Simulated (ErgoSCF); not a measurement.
# UHF/cc-pVDZ run of MgH (SMILES [MgH])

Aim: the vertical doublet–quartet gap of MgH at UHF/cc-pVDZ, from 2 runs. 

Program for the calculation: ErgoSCF 3.8.

4 further runs of the same task are left out: 4 set aside as unsound or not needed.

**1. The system as given**

The species is MgH (2 atoms), meant as a doublet with charge 0. SMILES: `[MgH]`. Geometry: a GFN2-xTB relaxation, a rough one for these elements and not checked as a minimum.

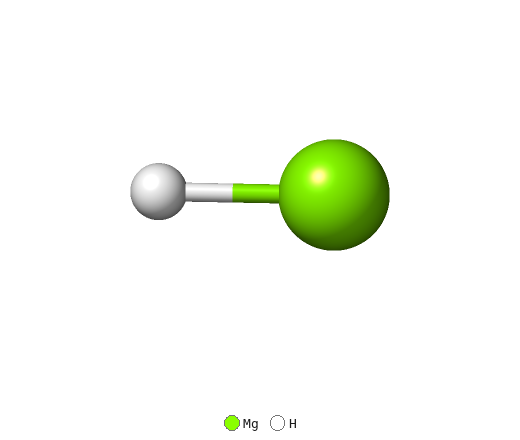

The structure, seen from a chosen angle (magnesium green, hydrogen white).

**2. A single-point energy at UHF/cc-pVDZ**

Contents of geom.xyz:

```xyz
2
HMg
Mg    -0.786090     0.258090    -0.408270
H      0.786090    -0.258090     0.408270
```

The basis set cc-pVDZ is read from a file made from the Basis Set Exchange's data (not shown).

Command:

```bash
ergo -m geom.xyz -e 'set_nthreads(1)' -e 'basis = "cc-pVDZ"' -e 'spin_polarization = 1' -e 'tmpdir = "."' -e 'scf.max_number_of_iterations = 100' -e 'scf.output_mulliken_pop = 1' -e 'run "HF"'
```

Standard output (excerpt; [...] marks lines left out):

```text
[...]
INSC SCF_general constructor, number of basis functions: 23
[...]
INSC Energy   1 =        -82.64049814354
[...]
ERDE Error in purification: Puri->info.converged() returned false.
ERDE get_dens_from_fock  (GetDensFromFock class) : error while getting density matrix; trying with diagonalization instead.
[...]
INDE PURIFICATION CONVERGED after 29 iterations
[...]
INDE PURIFICATION CONVERGED after 35 iterations
[...]
INDE PURIFICATION CONVERGED after 28 iterations
[...]
INDE E(LUMO) - E(HOMO) <=          0.40514124186 =         11.02445486910 eV
[...]
INSC Energy  14 =       -200.14757290159  ( diff     -0.000000000002842 )
[...]
RESC CONVERGED after  14 iterations.
RESC FINAL ENERGY:       -200.14757290159
RESC FINAL <S2> =          0.76569330407
[...]
INSC SCF: dipole_moment_x [atomic units] =      -0.55699359
INSC SCF: dipole_moment_y [atomic units] =       0.18287279
INSC SCF: dipole_moment_z [atomic units] =      -0.28928465
[...]
```

Run time: 4.5 s. Hardware: 1 thread of Arm Neoverse V1, shared host; peak memory 0.26 GiB.

**3. The quartet, same level**

Contents of mol.xyz:

```xyz
2

Mg    -0.786090     0.258090    -0.408270
H      0.786090    -0.258090     0.408270
```

The basis set cc-pVDZ is read from a file made from the Basis Set Exchange's data (not shown).

Command:

```bash
ergo -m mol.xyz -e 'set_nthreads(1)' -e 'spin_polarization = 3' -e 'tmpdir = "."' -e 'basis = "cc-pVDZ"' -e 'scf.output_mulliken_pop = 1' -e 'scf.max_number_of_iterations = 100' -e 'run "HF"'
```

Standard output (excerpt; [...] marks lines left out):

```text
[...]
INSC SCF_general constructor, number of basis functions: 23
[...]
INSC Energy   1 =        -82.76688543164
[...]
ERDE Error in purification: Puri->info.converged() returned false.
ERDE get_dens_from_fock  (GetDensFromFock class) : error while getting density matrix; trying with diagonalization instead.
[...]
INDE PURIFICATION CONVERGED after 16 iterations
[...]
INDE PURIFICATION CONVERGED after 31 iterations
[...]
INDE PURIFICATION CONVERGED after 20 iterations
[...]
INDE E(LUMO) - E(HOMO) <=          2.52696970621 =         68.76234903634 eV
[...]
INSC Energy  11 =       -200.01274810845  ( diff     -0.000000000140858 )
[...]
RESC CONVERGED after  11 iterations.
RESC FINAL ENERGY:       -200.01274810845
RESC FINAL <S2> =          3.75002673655
[...]
INSC SCF: dipole_moment_x [atomic units] =       0.77130931
INSC SCF: dipole_moment_y [atomic units] =      -0.25323719
INSC SCF: dipole_moment_z [atomic units] =       0.40059338
[...]
```

Wall time 3.6 s (1 thread of Arm Neoverse V1, shared host); peak memory 0.26 GiB.

**4. What came out**

Level: UHF/cc-pVDZ.

| quantity | value |
| --- | --- |
| doublet: total energy | -200.14757 Eh |
| doublet: dipole moment | 1.66 D |
| doublet: ⟨S²⟩ | 0.766 |
| quartet: total energy | -200.01275 Eh |
| quartet: dipole moment | 2.30 D |
| quartet: ⟨S²⟩ | 3.750 |
| vertical energy of the quartet above the doublet | 3.669 eV |

What this shows: At this shape the quartet lies 3.67 eV (85 kcal/mol) above the doublet.
